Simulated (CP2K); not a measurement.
# PM6 run of CH3BCl2 (BCl2Me)

Aim: the energy change on altering one bond length of CH3BCl2 (BCl2Me) at PM6, from 2 runs. 

Program for the calculation: CP2K 2026.2.

1 further run of the same task is left out (set aside as unsound or not needed).

## (1) Starting point

CH3BCl2: 7 atoms, total charge 0, spin state singlet. As SMILES, `CB(Cl)Cl`. Geometry: relaxed at GFN2-xTB.

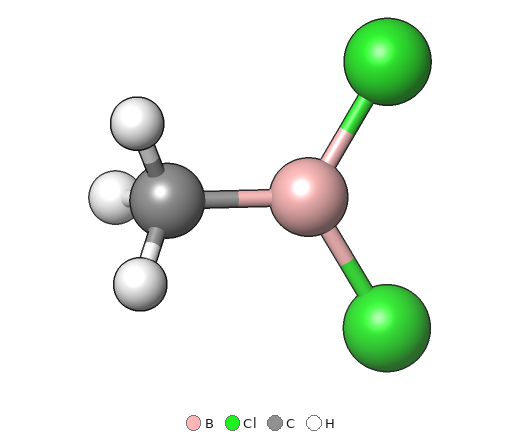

The structure, seen from a chosen angle (boron pink, chlorine green, carbon grey, hydrogen white).

## (2) Energy and forces at PM6

molecule.xyz reads:

```xyz
7

B      0.407670     0.714760     0.010450
Cl     2.127200     0.742520     0.021440
Cl    -0.425000     2.216380    -0.044730
C     -0.380800    -0.655270     0.017870
H     -0.469810    -1.039470    -0.998600
H     -1.392140    -0.555210     0.403330
H      0.132870    -1.423710     0.590240
```

run.py reads:

```python
import numpy as np
from ase.io import read
from ase.calculators.cp2k import CP2K

atoms = read("molecule.xyz")
atoms.set_cell([11.5, 11.6, 9.6])
atoms.center()
cp2k_input = """
&FORCE_EVAL
 METHOD Quickstep
 &DFT
  &QS
   METHOD PM6
   EPS_DEFAULT 1.0E-10
   &SE
    &COULOMB
     CUTOFF [angstrom] 50
     RC_RANGE [angstrom] 0
    &END COULOMB
    &EXCHANGE
     CUTOFF [angstrom] 50
     RC_RANGE [angstrom] 0
    &END EXCHANGE
   &END SE
  &END QS
  &POISSON
   PERIODIC NONE
   POISSON_SOLVER ANALYTIC
  &END POISSON
  &SCF
   SCF_GUESS ATOMIC
   EPS_SCF 1.0E-07
   MAX_SCF 80
   ADDED_MOS 2
   &DIAGONALIZATION
    ALGORITHM STANDARD
   &END DIAGONALIZATION
   &MIXING
    METHOD DIRECT_P_MIXING
    ALPHA 0.4
   &END MIXING
  &END SCF
  &PRINT
   &MOMENTS
    PERIODIC F
    REFERENCE COM
    MAX_MOMENT 1
   &END MOMENTS
   &MO ON
    ENERGIES T
    OCCUPATION_NUMBERS T
    NDIGITS 6
    &EACH
     QS_SCF 0
    &END EACH
    ADD_LAST NUMERIC
   &END MO
   &HIRSHFELD OFF
   &END HIRSHFELD
  &END PRINT
 &END DFT
 &SUBSYS
 &END SUBSYS
&END FORCE_EVAL
"""
calculator = CP2K(command="cp2k.psmp -s", label="qs", inp=cp2k_input, basis_set=None, basis_set_file=None, potential_file=None, pseudo_potential=None, xc=None, cutoff=None, max_scf=None, charge=None, uks=False,
            force_eval_method=None, print_level="LOW", poisson_solver=None, stress_tensor=False)
atoms.calc = calculator
e = atoms.get_potential_energy()
f = atoms.get_forces()
print(f"energy = {e:.6f} eV")
print("forces (eV/angstrom):")
for s, v in zip(atoms.get_chemical_symbols(), f):
    print(f"{s:2s} {v[0]:10.5f} {v[1]:10.5f} {v[2]:10.5f}")
```

Run with:

```bash
OMP_NUM_THREADS=1 python run.py
```

What it wrote:

```text
energy = -730.116158 eV
forces (eV/angstrom):
B    -0.67559   -1.22136   -0.01300
Cl    0.54336    0.00336    0.01365
Cl   -0.28220    0.50327   -0.00858
C     0.31444    0.52819   -0.04248
H     0.05659    0.06785   -0.19568
H    -0.09834    0.12790    0.10353
H     0.14173   -0.00922    0.14256
```

qs.out:

```text
CP2K| version string:                                       CP2K version 2026.2
 CP2K| Input file name                                                    qs.inp

 GLOBAL| Basis set file name                                           BASIS_SET
 GLOBAL| Potential file name                                           POTENTIAL
 GLOBAL| Coordinate file name                                      __STD_INPUT__
 GLOBAL| Method name                                                        CP2K
 GLOBAL| Project name                                                         qs
 GLOBAL| Run type                                                   ENERGY_FORCE
 GLOBAL| FFT library                                                       FFTW3
 GLOBAL| Diagonalization library                                       ScaLAPACK
 GLOBAL| Global print level                                                  LOW
 GLOBAL| Total number of message passing processes                             1
 GLOBAL| Number of threads for this process                                    1
 GLOBAL| CPU model name                                 Intel(R) Xeon(R) 6975P-C

 GENERATE|  Preliminary Number of Bonds generated:                             0
 GENERATE|  Achieved consistency in connectivity generation.

 *** WARNING in qs_kind_types.F:2264 :: Information provided in the input ***
 *** file regarding BASIS for KIND <B> will be ignored!                   ***

 *** WARNING in qs_kind_types.F:2264 :: Information provided in the input ***
 *** file regarding BASIS for KIND <Cl> will be ignored!                  ***

 *** WARNING in qs_kind_types.F:2264 :: Information provided in the input ***
 *** file regarding BASIS for KIND <C> will be ignored!                   ***

 *** WARNING in qs_kind_types.F:2264 :: Information provided in the input ***
 *** file regarding BASIS for KIND <H> will be ignored!                   ***

                                   2008 - 2015

 SEMIEMPIRICAL|                             Coulomb Integral cutoff/taper values
 SEMIEMPIRICAL| Cutoff [a.u.]                                             94.486
 SEMIEMPIRICAL| Taper  [a.u.]                                             94.486
 SEMIEMPIRICAL| Range  [a.u.]                                              0.000

 SEMIEMPIRICAL|                            Exchange Integral cutoff/taper values
 SEMIEMPIRICAL| Cutoff [a.u.]                                             94.486
 SEMIEMPIRICAL| Taper  [a.u.]                                             94.486
 SEMIEMPIRICAL| Range  [a.u.]                                              0.000

 TOTAL NUMBERS AND MAXIMUM NUMBERS

  Total number of            - Atomic kinds:                                   4
                             - Atoms:                                          7
                             - Shell sets:                                    13
                             - Shells:                                        13
                             - Primitive Cartesian functions:                 78
                             - Cartesian basis functions:                     31
                             - Spherical basis functions:                     29

  Maximum angular momentum of the orbital basis functions:                     2

 SCF PARAMETERS         Density guess:                                    ATOMIC
                        --------------------------------------------------------
                        max_scf:                                              80
                        max_scf_history:                                       0
                        max_diis:                                              4
                        --------------------------------------------------------
                        eps_scf:                                        1.00E-07
                        eps_scf_history:                                0.00E+00
                        eps_diis:                                       1.00E-01
                        eps_eigval:                                     1.00E-05
                        --------------------------------------------------------
                        level_shift [a.u.]:                             0.000000
                        added MOs                                         2    0
                        --------------------------------------------------------
                        Mixing method:                           DIRECT_P_MIXING
                        --------------------------------------------------------
                        No outer SCF

 Extrapolation method: initial_guess

 Number of electrons:                                                         24
 Number of occupied orbitals:                                                 12
 Number of molecular orbitals:                                                14

 Number of orbital functions:                                                 29
 Number of independent orbital functions:                                     29

 SCF WAVEFUNCTION OPTIMIZATION

  Step     Update method      Time    Convergence         Total energy    Change
  ------------------------------------------------------------------------------
     1 P_Mix/Diag. 0.40E+00    0.0     0.77285643       -22.8915714351 -2.29E+01
     2 P_Mix/Diag. 0.40E+00    0.0     0.46916564       -24.1908713455 -1.30E+00
     3 P_Mix/Diag. 0.40E+00    0.0     0.28368757       -25.1414282356 -9.51E-01
     4 P_Mix/Diag. 0.40E+00    0.0     0.17611642       -25.7762034246 -6.35E-01
     5 P_Mix/Diag. 0.40E+00    0.0     0.11404220       -26.1816049309 -4.05E-01
     6 P_Mix/Diag. 0.40E+00    0.0     0.07825271       -26.4343928797 -2.53E-01
     7 DIIS/Diag.  0.74E-02    0.0     0.11517283       -26.5899139141 -1.56E-01
     8 P_Mix/Diag. 0.40E+00    0.0     0.00178678       -26.8312684407 -2.41E-01
     9 DIIS/Diag.  0.17E-03    0.0     0.00169485       -26.8312701538 -1.71E-06
    10 DIIS/Diag.  0.30E-03    0.0     0.00041553       -26.8312750972 -4.94E-06
    11 DIIS/Diag.  0.38E-03    0.0     0.00042785       -26.8312744344  6.63E-07
    12 DIIS/Diag.  0.40E-03    0.0     0.00041575       -26.8312742117  2.23E-07
    13 DIIS/Diag.  0.47E-03    0.0     0.00256761       -26.8312734238  7.88E-07
    14 DIIS/Diag.  0.26E-04    0.0     0.00009001       -26.8312762773 -2.85E-06
    15 DIIS/Diag.  0.54E-05    0.0     0.00002810       -26.8312762857 -8.40E-09
    16 DIIS/Diag.  0.16E-05    0.0     0.00000692       -26.8312762863 -5.93E-10
    17 DIIS/Diag.  0.37E-06    0.0     0.00000170       -26.8312762864 -4.84E-11
    18 DIIS/Diag.  0.55E-07    0.0     0.00000007       -26.8312762864 -2.34E-12

  *** SCF run converged in    18 steps ***

  Core-core repulsion energy [eV]:                           1208.74790710913635
  Core Hamiltonian energy [eV]:                             -1151.30264417531271
  Two-electron integral energy [eV]:                        -1575.12284264823484
  Electronic energy [eV]:                                   -1938.86406549943013

  Total energy [eV]:                                         -730.11615839029378

  Atomic reference energy [eV]:                               726.88520937020940
  Heat of formation [kcal/mol]:                               -74.50746032329539

 MO| EIGENVALUES AND OCCUPATION NUMBERS
 MO|
 MO|  Index      Eigenvalue [a.u.]        Eigenvalue [eV]             Occupation
 MO|      1              -0.979094             -26.642515               2.000000
 MO|      2              -0.965230             -26.265244               2.000000
 MO|      3              -0.928490             -25.265506               2.000000
 MO|      4              -0.665562             -18.110867               2.000000
 MO|      5              -0.571808             -15.559700               2.000000
 MO|      6              -0.531663             -14.467293               2.000000
 MO|      7              -0.509153             -13.854759               2.000000
 MO|      8              -0.483739             -13.163218               2.000000
 MO|      9              -0.458319             -12.471481               2.000000
 MO|     10              -0.420499             -11.442373               2.000000
 MO|     11              -0.410199             -11.162070               2.000000
 MO|     12              -0.403588             -10.982201               2.000000
 MO|     13              -0.013191              -0.358942               0.000000
 MO|     14              -0.004293              -0.116814               0.000000
 MO| Sum:                                                              24.000000
 MO| E(Fermi):           -0.403588 a.u.        -10.982201 eV
 MO| Band gap:            0.390398 a.u.         10.623259 eV

 SE_DIPOLE| Dipole type                                             non-periodic
 SE_DIPOLE| Moment [a.u.]           0.30822301       0.54331006       0.03002975
 SE_DIPOLE| Moment [Debye]          0.78342468       1.38095629       0.07632800
 SE_DIPOLE| Derivative [a.u.]       0.00000000       0.00000000       0.00000000

 ENERGY| Total FORCE_EVAL ( QS ) energy [hartree]            -26.831276286390718

 -------------------------------------------------------------------------------
 -                                                                             -
 -                                T I M I N G                                  -
 -                                                                             -
 -------------------------------------------------------------------------------
 SUBROUTINE                       CALLS  ASD         SELF TIME        TOTAL TIME
                                MAXIMUM       AVERAGE  MAXIMUM  AVERAGE  MAXIMUM
 CP2K                                 1  1.0    0.059    0.059    0.096    0.096
 qs_forces                            1  2.0    0.000    0.000    0.025    0.025
 qs_energies                          1  3.0    0.000    0.000    0.023    0.023
 scf_env_do_scf                       1  4.0    0.000    0.000    0.022    0.022
 scf_env_do_scf_inner_loop           18  5.0    0.001    0.001    0.022    0.022
 qs_scf_new_mos                      18  6.0    0.000    0.000    0.016    0.016
 calculate_dm_sparse                 18  7.0    0.000    0.000    0.008    0.008
 cp_dbcsr_plus_fm_fm_t               18  8.0    0.000    0.000    0.008    0.008
 read_input                           1  2.0    0.005    0.005    0.007    0.007
 dbcsr_multiply_generic              18  9.0    0.000    0.000    0.006    0.006
 rebuild_ks_matrix                   19  6.8    0.000    0.000    0.005    0.005
 build_se_fock_matrix                19  7.8    0.000    0.000    0.005    0.005
 qs_ks_update_qs_env                 18  6.0    0.000    0.000    0.005    0.005
 make_m2s                            36 10.0    0.000    0.000    0.003    0.003
 build_fock_matrix_coulomb           19  8.8    0.001    0.001    0.003    0.003
 -------------------------------------------------------------------------------

 -------------------------------------------------------------------------------
```

It took 1.4 s on 1 thread of Intel Xeon 6975P-C (Granite Rapids), shared host; peak memory 0.19 GiB.

(Part 1 of 2 ends here.)
